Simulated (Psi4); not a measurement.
## SnH₄O₂: single-point calculation

System: SnH₄O₂, SMILES [OH][SnH2][OH].
Method: PBE/def2-TZVPP, RKS, dispersion D4, core potentials def2 (Psi4 1.11).

The geometry was optimised with PBE0/def2-TZVP.

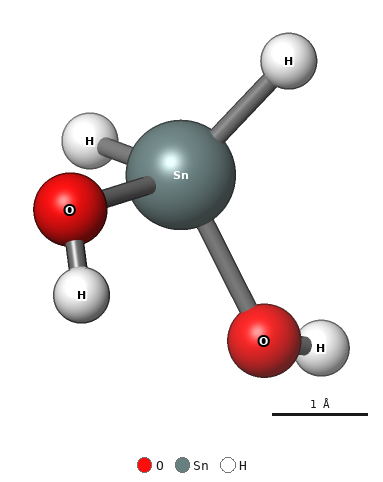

Fig. 1: The structure (ball-and-stick view, seen at a tilt). Sticks mark near contacts. Bond lengths as drawn: H–O 0.96 Å, H–Sn 1.71 Å and O–Sn 1.95 to 1.96 Å.

Input (h4o2sn.py)
```python
import psi4

psi4.set_memory(3300000000)
psi4.set_num_threads(2)
psi4.set_output_file('output.dat', False)

geom = psi4.geometry("""
O     -1.126167    -0.789798    -0.676214
Sn     0.053123     0.511671     0.203510
O      1.635924    -0.591076     0.503181
H     -2.009769    -0.476814    -0.879552
H      0.443194     1.784825    -0.863222
H     -0.592246     0.993610     1.707620
H      1.508456    -1.478694     0.156990
symmetry c1
""")

options = {'basis': 'def2-TZVPP', 'scf_type': 'df', 'dft_radial_points': 99, 'dft_spherical_points': 590}
psi4.set_options(options)

E = psi4.energy("pbe-d4", molecule=geom)
print(f'pbe-d4 energy: {E:.10f} Eh')
```

Command:
```bash
python h4o2sn.py
```

The program's output
```
Psi4 1.11 release

   => Loading Basis Set <=

    Name: DEF2-TZVPP
    Role: ORBITAL
    Keyword: BASIS

    !!!  WARNING: ECP capability is in beta. Please check occupations closely.  !!!

   => PBE-D4(BJ,EEQ)ATM: Empirical Dispersion <=

        a1 =       0.385750
        a2 =       4.806885
       alp =      16.000000
        s6 =       1.000000
        s8 =       0.959481
        s9 =       1.000000
        ga =       3.000000
        gc =       2.000000
        wf =       6.000000

         ---------------------------------------------------------
                                   SCF
                              RKS Reference
                        2 Threads,   3147 MiB Core
         ---------------------------------------------------------

  ==> Geometry <==

    Molecular point group: c1
    Full point group: C1

    Geometry (in Angstrom), charge = 0, multiplicity = 1:

       Center              X                  Y                   Z               Mass
    ------------   -----------------  -----------------  -----------------  -----------------
         O           -1.215105776084    -1.046930039532    -0.815746924443    15.994914619570
         SN          -0.035815776084     0.254538960468     0.063977075557   119.902201630000
         O            1.546985223916    -0.848208039532     0.363648075557    15.994914619570
         H           -2.098707776084    -0.733946039532    -1.019084924443     1.007825032230
         H            0.354255223916     1.527692960468    -1.002754924443     1.007825032230
         H           -0.681184776084     0.736477960468     1.568087075557     1.007825032230
         H            1.419517223916    -1.735826039532     0.017457075557     1.007825032230

  Running in c1 symmetry.

  Rotational constants: A =      0.33320  B =      0.20121  C =      0.13379 [cm^-1]
  Rotational constants: A =   9988.97650  B =   6032.09786  C =   4011.02377 [MHz]
  Nuclear repulsion =  147.301430103766734

  Charge       = 0
  Multiplicity = 1
  Electrons    = 42
  Nalpha       = 21
  Nbeta        = 21

  ==> Algorithm <==

  SCF Algorithm Type is DF.
  DIIS enabled.
  MOM disabled.
  Fractional occupation disabled.
  Guess Type is SAD.
  Energy threshold   = 1.00e-06
  Density threshold  = 1.00e-06
  Integral threshold = 1.00e-12

  ==> Primary Basis <==

  Basis Set: DEF2-TZVPP
    Blend: DEF2-TZVPP
    Number of shells: 62
    Number of basis functions: 168
    Number of Cartesian functions: 191
    Spherical Harmonics?: true
    Max angular momentum: 3

  Core potential: DEF2-TZVPP
    Number of shells: 4
    Number of ECP primitives: 18
    Number of ECP core electrons: 28
    Max angular momentum: 3

  ==> DFT Potential <==

   => LibXC <=

    Version 7.1.2

   => Composite Functional: PBE-D4BJEEQATM <=

    PBE GGA Exchange-Correlation Functional

    Deriv               =              1
    GGA                 =           TRUE
    Meta                =          FALSE

    Exchange Hybrid     =          FALSE
    MP2 Hybrid          =          FALSE

   => Exchange Functionals <=

    1.0000     XC_GGA_X_PBE

   => Correlation Functionals <=

    1.0000     XC_GGA_C_PBE

   => LibXC Density Thresholds  <==

    XC_GGA_C_PBE:  1.00E-12
    XC_GGA_X_PBE:  1.00E-15

   => Molecular Quadrature <=

    Radial Scheme          =       TREUTLER
    Pruning Scheme         =           NONE
    Nuclear Scheme         =       TREUTLER

    Blocking Scheme        =         OCTREE
    BS radius alpha        =              1
    Pruning alpha          =              1
    Radial Points          =             99
    Spherical Points       =            590
    Total Points           =         392141
    Total Blocks           =           2841
    Max Points             =            256
    Max Functions          =            165
    Weights Tolerance      =       1.00E-15

   => Loading Basis Set <=

    Name: (DEF2-TZVPP AUX)
    Role: JKFIT
    Keyword: DF_BASIS_SCF

  ==> Integral Setup <==

  DFHelper Memory: AOs need 0.100 GiB; user supplied 1.001 GiB.
  SCF_SUBTYPE=INCORE selected. In-core MEM_DF algorithm will be used.
  Using in-core AOs.

  ==> MemDFJK: Density-Fitted J/K Matrices <==

    J tasked:                   Yes
    K tasked:                    No
    wK tasked:                   No
    Memory [MiB]:              1025
    Algorithm:                 Core
    Schwarz Cutoff:           1E-12
    Mask sparsity (%):       2.4376
    Fitting Condition:        1E-10

   => Auxiliary Basis Set <=

  Basis Set: (DEF2-TZVPP AUX)
    Blend: DEF2-UNIVERSAL-JKFIT
    Number of shells: 120
    Number of basis functions: 444
    Number of Cartesian functions: 575
    Spherical Harmonics?: true
    Max angular momentum: 5

  Cached 100.0% of DFT collocation blocks in 1.304 [GiB].

  Minimum eigenvalue in the overlap matrix is 1.8932972443E-03.
  Reciprocal condition number of the overlap matrix is 3.4523030008E-04.
    Using symmetric orthogonalization.

  ==> Pre-Iterations <==

  SCF Guess: Superposition of Atomic Densities via on-the-fly atomic UHF (no occupation information).

 WARNING: Atomic UHF is not converging! Try casting from a smaller basis or call Rob at CCMST.
   -------------------------
    Irrep   Nso     Nmo
   -------------------------
     A        168     168
   -------------------------
    Total     168     168
   -------------------------

  ==> Iterations <==

                           Total Energy        Delta E     RMS |[F,P]|

   @DF-RKS iter SAD:  -365.47077677221137   -3.65471e+02   0.00000e+00
   @DF-RKS iter   1:  -366.43574799946919   -9.64971e-01   7.82103e-03 DIIS/ADIIS
   @DF-RKS iter   2:  -360.39807108112979    6.03768e+00   1.93179e-02 DIIS/ADIIS
   @DF-RKS iter   3:  -366.95956366448945   -6.56149e+00   3.09881e-03 DIIS/ADIIS
   @DF-RKS iter   4:  -367.06629932860881   -1.06736e-01   1.13382e-03 DIIS/ADIIS
   @DF-RKS iter   5:  -367.07663485223298   -1.03355e-02   3.03580e-04 DIIS/ADIIS
   @DF-RKS iter   6:  -367.07770484285095   -1.06999e-03   1.21312e-04 DIIS/ADIIS
   @DF-RKS iter   7:  -367.07780101981893   -9.61770e-05   7.52763e-05 DIIS
   @DF-RKS iter   8:  -367.07785926526174   -5.82454e-05   1.24036e-05 DIIS
   @DF-RKS iter   9:  -367.07786078785267   -1.52259e-06   3.15940e-06 DIIS
   @DF-RKS iter  10:  -367.07786092372021   -1.35868e-07   6.22743e-07 DIIS
  Energy and wave function converged.

  ==> Post-Iterations <==

   Electrons on quadrature grid:
      Ntotal   =   41.9999998409 ; deviation = -1.591e-07

    Orbital Energies [Eh]
    ---------------------

    Doubly Occupied:

       1A    -18.740337     2A    -18.736031     3A     -4.907214
       4A     -3.289511     5A     -3.287698     6A     -3.286444
       7A     -0.975876     8A     -0.964320     9A     -0.953138
      10A     -0.951530    11A     -0.950425    12A     -0.879196
      13A     -0.856042    14A     -0.491807    15A     -0.421729
      16A     -0.381563    17A     -0.323669    18A     -0.290510
      19A     -0.288637    20A     -0.255387    21A     -0.245942

    Virtual:

      22A     -0.048900    23A     -0.043038    24A     -0.006765
      25A      0.037036    26A      0.057793    27A      0.067220
      28A      0.075401    29A      0.105202    30A      0.132318
      31A      0.169538    32A      0.189985    33A      0.214383
      34A      0.258551    35A      0.265992    36A      0.295105
      37A      0.324480    38A      0.365936    39A      0.386573
      40A      0.393276    41A      0.461096    42A      0.462418
      43A      0.482352    44A      0.484930    45A      0.518770
      46A      0.534728    47A      0.561249    48A      0.597748
      49A      0.630448    50A      0.643264    51A      0.649616
      52A      0.663557    53A      0.717857    54A      0.727079
      55A      0.752320    56A      0.786030    57A      0.825047
      58A      0.852028    59A      0.887846    60A      0.932704
      61A      0.943314    62A      0.972634    63A      0.980056
      64A      0.989691    65A      1.014367    66A      1.052155
      67A      1.054391    68A      1.063650    69A      1.069368
      70A      1.085678    71A      1.160086    72A      1.206019
      73A      1.228573    74A      1.400232    75A      1.462638
      76A      1.686273    77A      1.696174    78A      1.712212
      79A      1.760410    80A      1.783891    81A      1.787974
      82A      1.840514    83A      1.874803    84A      1.924403
      85A      2.054828    86A      2.154576    87A      2.207561
      88A      2.273474    89A      2.282008    90A      2.302722
      91A      2.324665    92A      2.352679    93A      2.404260
      94A      2.430712    95A      2.535747    96A      2.541904
      97A      2.569174    98A      2.647094    99A      2.735685
     100A      2.761380   101A      2.956777   102A      3.016857
     103A      3.116074   104A      3.140456   105A      3.161847
     106A      3.176307   107A      3.195730   108A      3.203878
     109A      3.206669   110A      3.234001   111A      3.259677
     112A      3.278010   113A      3.294650   114A      3.387548
     115A      3.392017   116A      3.461530   117A      3.506568
     118A      3.554956   119A      3.570365   120A      3.664830
     121A      3.681722   122A      3.710056   123A      3.802494
     124A      3.823004   125A      3.826954   126A      3.865489
     127A      3.906522   128A      3.939990   129A      3.963587
     130A      3.998499   131A      4.044924   132A      4.142587
     133A      4.149676   134A      4.404137   135A      4.526222
     136A      4.779505   137A      4.821106   138A      5.069139
     139A      5.076790   140A      5.083556   141A      5.106009
     142A      5.315847   143A      5.331556   144A      5.339337
     145A      5.356679   146A      6.250969   147A      6.284375
     148A      6.320297   149A      6.327725   150A      6.336756
     151A      6.361437   152A      6.468308   153A      6.497193
     154A      6.528340   155A      6.538464   156A      6.630296
     157A      6.663059   158A      7.010023   159A      7.030129
     160A      7.226359   161A      7.246490   162A     36.522932
     163A     36.851230   164A     36.955155   165A     37.000366
     166A     43.142022   167A     43.210308   168A    113.576612

    Final Occupation by Irrep:
              A
    DOCC [    21 ]
    NA   [    21 ]
    NB   [    21 ]

  @DF-RKS Final Energy:  -367.07786092372021

   => Energetics <=

    Nuclear Repulsion Energy =            147.3014301037667337
    One-Electron Energy =                -879.9829061792099765
    Two-Electron Energy =                 402.2047559635843754
    DFT Exchange-Correlation Energy =     -36.5972636058382079
    Empirical Dispersion Energy =          -0.0038772060231609
    VV10 Nonlocal Energy =                  0.0000000000000000
    Total Energy =                       -367.0778609237202090

Computation Completed

Properties will be evaluated at   0.000000,   0.000000,   0.000000 [a0]

Properties computed using the SCF density matrix

 Multipole Moments:

 ------------------------------------------------------------------------------------
     Multipole            Electronic (a.u.)      Nuclear  (a.u.)        Total (a.u.)
 ------------------------------------------------------------------------------------

 L = 1.  Multiply by 2.5417464519 to convert [e a0] to [Debye]
 Dipole X            :         -2.3093277            1.6269945           -0.6823332
 Dipole Y            :         18.9233082          -18.4566691            0.4666391
 Dipole Z            :          4.8889773           -4.9994421           -0.1104648
 Magnitude           :                                                    0.8339863

 ------------------------------------------------------------------------------------

	total time  =         82 seconds =       1.37 minutes
```

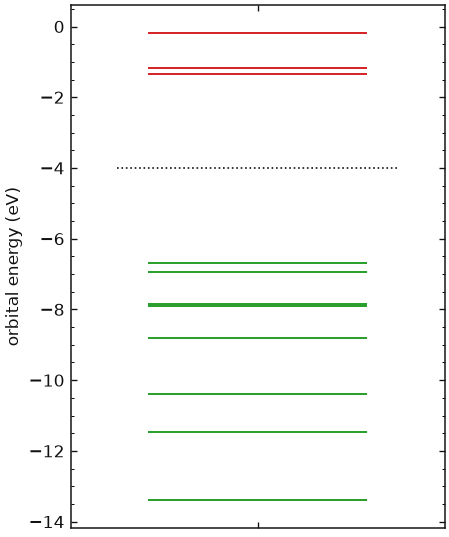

Fig. 2: Orbital energies near the frontier; the dotted line parts filled from empty levels, and levels within 0.02 eV of each other stand side by side. Highest filled −6.69 eV, lowest empty −1.33 eV, 5.36 eV apart.

Key numbers

```json
{"quantity": "outcome", "value": "converged"}
{"quantity": "total energy", "value": "−367.077861 hartree"}
{"quantity": "dispersion energy", "value": "−0.003877 hartree"}
{"quantity": "basis functions", "value": "168"}
{"quantity": "HOMO", "value": "−6.69 eV"}
{"quantity": "LUMO", "value": "−1.33 eV"}
{"quantity": "dipole moment", "value": "2.12 D"}
{"quantity": "hardware", "value": "2 threads of Intel Xeon @ 2.50GHz (Skylake/Cascade Lake), 189 GiB of memory available, shared host"}
{"quantity": "wall time", "value": "87 s (CPU time 2.2 min)"}
{"quantity": "peak memory", "value": "1.7 GiB"}
```
